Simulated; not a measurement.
```sh
dft run in.yaml --threads 2 --pin off --events-out ev --progress --plain --max-ram 4352MiB
```

```yaml
crystal:
  periodic: [false, false, false]
  atoms:
    - {symbol: O, position_ang: [-1.525513, 1.514130, -0.834206]}
    - {symbol: Al, position_ang: [-0.426325, 0.321039, -0.375780]}
    - {symbol: C, position_ang: [1.252102, -0.371624, -0.156075]}
    - {symbol: Al, position_ang: [0.415280, -1.862675, 0.515429]}
    - {symbol: H, position_ang: [-2.476556, 1.463183, -0.770879]}
    - {symbol: H, position_ang: [0.302250, -3.309102, 1.135624]}
    - {symbol: H, position_ang: [2.274616, -0.067580, -0.331036]}
    - {symbol: H, position_ang: [-1.183546, -1.125063, 0.273188]}
basis:
  gaussian: {orbitals: def2-TZVPP}
hamiltonian: {xc: {name: B3LYP}, dispersion: d4}
```

What structure does this define?

The molecule is CH₄Al₂O. This geometry has Cs symmetry. All atoms lie on one plane. Coordination, clear cases only: 1 O bent.

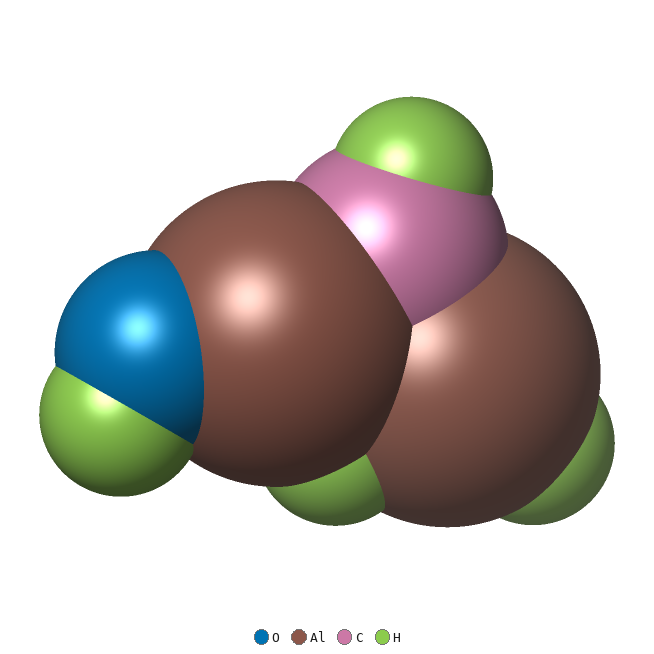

The B3LYP-D4/def2-TZVPP run behind this (8 atoms in its input) took 2.9 s on 2 threads of Arm Neoverse V2. The host was shared with other jobs. The program was a development build.
